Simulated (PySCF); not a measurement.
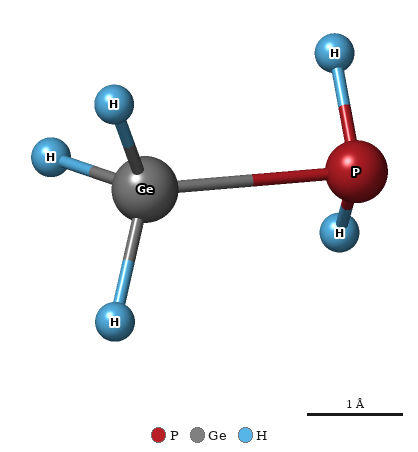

Starting structure of GeH₃PH₂. Style: ball-and-stick. Shown at a tilt.

The start comes from GFN2-xTB. Its atoms were then displaced at random by about 0.01 Å.

The calculation used PBE0-D3(BJ)/def2-SVP geometry optimisation, gas phase in PySCF 2.14.0, density-fitted response routines.

```xyz
7

P     1.3003   -0.1493    0.8731
Ge   -0.7785    0.1694   -0.0943
H     1.9215    0.5376   -0.1650
H     1.5001   -1.3596    0.2638
H    -1.8091   -0.6862    0.5672
H    -1.2434    1.5936    0.0653
H    -0.8570   -0.1347   -1.5600
```

### Where does the relaxation end?

The largest move after the best rigid fit is that of H5, 0.072 Å. Largest moves by element: H 0.072 Å, Ge 0.039 Å, P 0.032 Å. Near-neighbour distances that change, for instance: P1–H4 1.370 → 1.429 Å, Ge2–H5 1.494 → 1.539 Å, Ge2–H7 1.499 → 1.540 Å, P1–H3 1.391 → 1.429 Å. Among the angles between lasting bonds that change: P1–Ge2–H5 110.8° → 108.2°, H5–Ge2–H6 106.4° → 109.0°, Ge2–P1–H3 91.2° → 93.6°. After 4 geometry steps the energy has fallen by 0.130 eV.

Step by step:

```csv
step,"E − E(0), eV"
0,0.0000
1,-0.1184
2,-0.1294
3,-0.1298
4,-0.1300
```

The structure at the end:

```xyz
7

P     1.2743   -0.1315    0.8723
Ge   -0.8141    0.1724   -0.1093
H     1.9623    0.5791   -0.1594
H     1.4863   -1.4002    0.2503
H    -1.8240   -0.7291    0.6225
H    -1.2215    1.6437    0.0863
H    -0.8292   -0.1636   -1.6125
```

The end point in the same view:

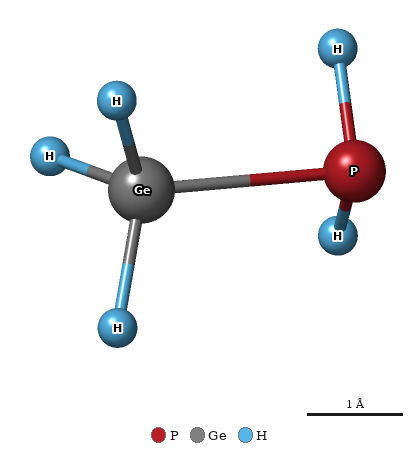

The PBE0-D3(BJ)/def2-SVP geometry optimisation behind this (7 atoms in its input) took 7.1 s on one thread of Arm Neoverse V2, with a peak memory of 0.32 GiB. The host was shared with other jobs, which can slow a run.
